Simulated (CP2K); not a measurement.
# Propene: bond lengths and angles

Propene (C₃H₆), its geometry optimised with PBE in CP2K. Hydrogen atoms carry no label.

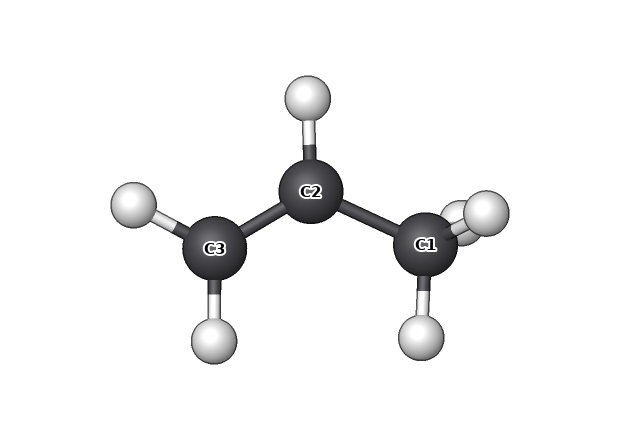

Among the bonds without hydrogen the shortest is a C–C bond with 1.337 Å, the longest a C–C bond with 1.498 Å. As a rule a carbon–carbon single bond measures about 1.54 Å, a double bond 1.34 Å and a triple bond 1.20 Å, so the lengths tell the bonds apart.

```
 bond  length (Å)
C1–C2       1.498
C2–C3       1.337
```

| angle | degrees |
| --- | --- |
| C1–C2–C3 | 125.0 |

Measured cost: 50 s on 2 threads of Arm Neoverse V2, shared host (CP2K, relaxation, PBE, C3H6, 9 atoms, basis TZV2P-MOLOPT).
